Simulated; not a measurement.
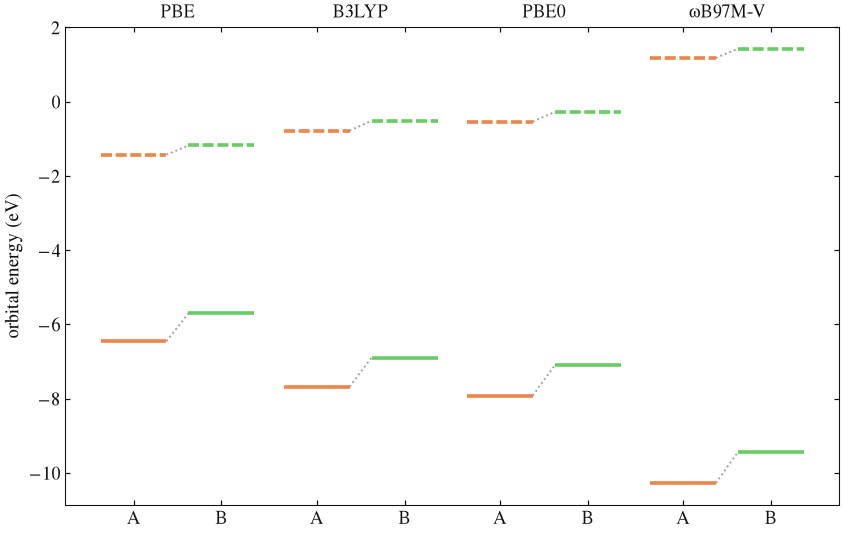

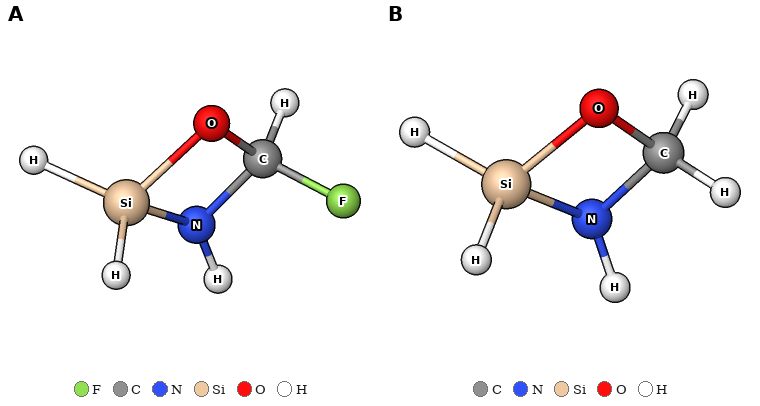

One change: A, CH₄FNOSi (SMILES F[C@H]1N[SiH2]O1), becomes B, CH₅NOSi (SMILES C1N[SiH2]O1). F on C is replaced by H. HOMO (solid) and LUMO (dashed) computed in def2-TZVPP at PBE0-D4/def2-TZVP geometries, both minima by their frequencies, gas phase. Empty levels above zero depend strongly on the basis.

**What does the change do to HOMO and LUMO?**

PBE: the HOMO rises by 0.75 eV, the LUMO rises by 0.25 eV, and the separation goes from 5.02 to 4.52 eV. B3LYP: the HOMO rises by 0.78 eV, the LUMO rises by 0.27 eV, and the separation goes from 6.90 to 6.38 eV. PBE0: the HOMO rises by 0.81 eV, the LUMO rises by 0.26 eV, and the separation goes from 7.38 to 6.83 eV. ωB97M-V: the HOMO rises by 0.83 eV, the LUMO rises by 0.25 eV, and the separation goes from 11.45 to 10.87 eV.

**Do the functionals agree on the effect?**

They agree on the direction for both levels; the HOMO shift lies between 0.75 and 0.83 eV and the LUMO shift between 0.25 and 0.27 eV, while the separations themselves differ by up to 6.4 eV between functionals.
